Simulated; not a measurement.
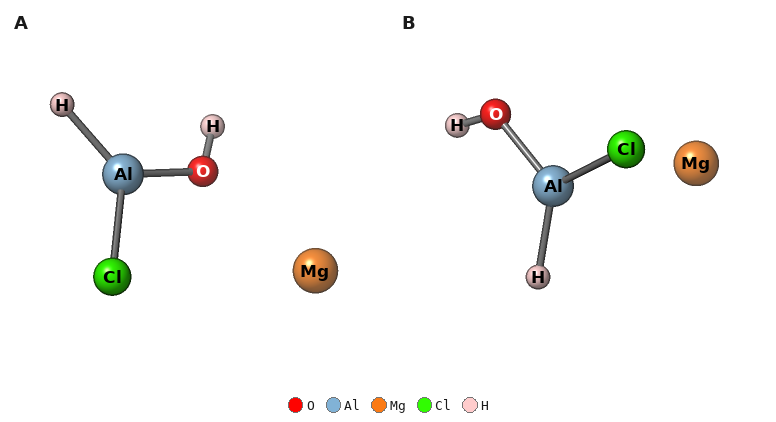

2 stationary structures of one formula. Geometries: PBE0-D4/def2-TZVP. Electronic energies: RHF-CCSD(T) (frozen core)/def2-TZVPP, without zero-point energy. No frequency run is at hand to confirm each as a minimum.

**Rank them by energy, lowest first.**

B is lowest (C1); A lies 0.034 eV above it.

Give E(B) − E(A) in eV at these levels too: RHF-CCSD(T) (frozen core)/def2-TZVPP; ωB97M-V/def2-TZVPP; B3LYP-D4/def2-TZVPP; r2SCAN-D4/def2-TZVPP; PBE0-D4/def2-TZVP; PBE-D4/def2-TZVPP; PBE0-D4/def2-TZVPP.

```csv
level,E(B) − E(A) (eV)
RHF-CCSD(T) (frozen core)/def2-TZVPP,−0.034
ωB97M-V/def2-TZVPP,−0.062
B3LYP-D4/def2-TZVPP,−0.030
r2SCAN-D4/def2-TZVPP,−0.096
PBE0-D4/def2-TZVP,−0.077
PBE-D4/def2-TZVPP,−0.088
PBE0-D4/def2-TZVPP,−0.082
```

Timing: 14 timed runs behind this (inputs of 6 atoms) took 1.8 s to 3.1 min of wall time each (median 4.6 s), on 2 threads of Arm Neoverse V1. The hosts were shared, so the times are rough. The program was a development build.
